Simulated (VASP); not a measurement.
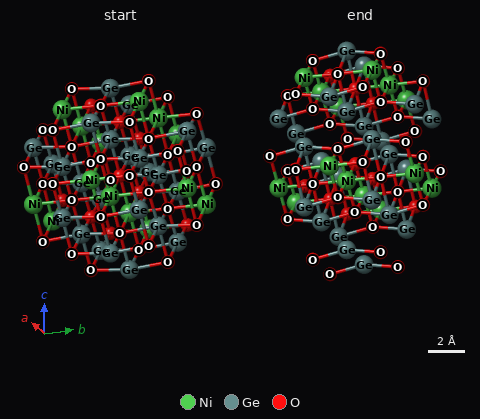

The structure of solid NiGe$_{2}$O$_{3}$ (a generated structure, set up in Immm) before (left) and after (right) a relaxation, at one scale.

Style: ball-and-stick. Shown: the atoms within 5.8 Å of the atom that moves most (axes of the conventional cell (2 times the calculation's cell)), from a free direction. Lengths and directions refer to the drawn axes.

The run lets cell and atoms move.

Computed with Kohn-Sham DFT of a periodic cell, PBE, VASP PAW PBE potentials, recommended in VASP 6.6.1.

The input:
```
PREC     = Normal         # precision mode
ENCUT    = 520            # plane-wave cutoff, eV
EDIFF    = 1E-4           # SCF threshold, eV
ISMEAR   = 0              # smearing method
SIGMA    = 0.15           # smearing width, eV
LREAL    = False          # projectors in reciprocal space
LASPH    = True           # aspherical terms in the spheres
NELM     = 60             # most SCF steps
ALGO     = Fast           # electronic algorithm
ISIF     = 3              # what is computed and relaxed
LWAVE    = False          # write WAVECAR
LCHARG   = False          # write CHGCAR
ISPIN    = 2              # spin polarisation
MAGMOM   = 1 0 0 0 0 0    # initial moments
LORBIT   = 11             # projections on sites
LMAXMIX  = 4              # l up to which the mixer works
GGA      = PE             # functional
IBRION   = 2              # ionic algorithm
NSW      = 24             # ionic steps
EDIFFG   = -0.08          # ionic threshold
KPAR     = 2
```

Command:
```bash
cat potpaw_PBE.64/Ni/POTCAR potpaw_PBE.64/Ge_d/POTCAR potpaw_PBE.64/O/POTCAR > POTCAR
mpirun -np 2 vasp_std > vasp.out
```

Question: What changed between the two?

Answer: The relaxation stopped without meeting its thresholds, so the last structure isn't shown to be converged. The largest moves relative to the cell, 0.63 Å, are those of O atoms. By element the largest moves are O 0.63 Å, Ge 0.03 Å. Ni stays in place. The volume changes by −4.4 %, with a 3.240 → 2.914 Å (−10.1 %), b 4.580 → 4.041 Å (−11.8 %), c 9.720 → 11.711 Å (+20.5 %). Near-neighbour distances that change, for instance: Ge–O 2.314 → 3.026 Å, Ni–O 2.349 → 2.035 Å, Ni–O 2.290 → 2.020 Å, Ge–O 2.298 → 2.052 Å. Among the angles between lasting bonds that change: Ge–O–Ge 85.8° → 101.5°, Ge–O–Ge 94.2° → 78.5°, O–Ge–O 94.2° → 78.5°. The space group stays Immm (No. 71). The energy falls by 0.686 eV per cell of the calculation in 23 geometry steps. The largest force component goes from 1 to 0.75 eV/Å. Pressure: 1.51 GPa at the start and 3.84 GPa at the end.

Limits of the set-up: only the magnetic order of this start and cell was tried (total moment 1.4 μB per cell).

Run time: the PBE cell relaxation behind this (6 atoms in its input) lasted 6 min of wall time on 2 MPI ranks of Intel Xeon 6975P-C (Granite Rapids). The host was shared, so the time is rough.
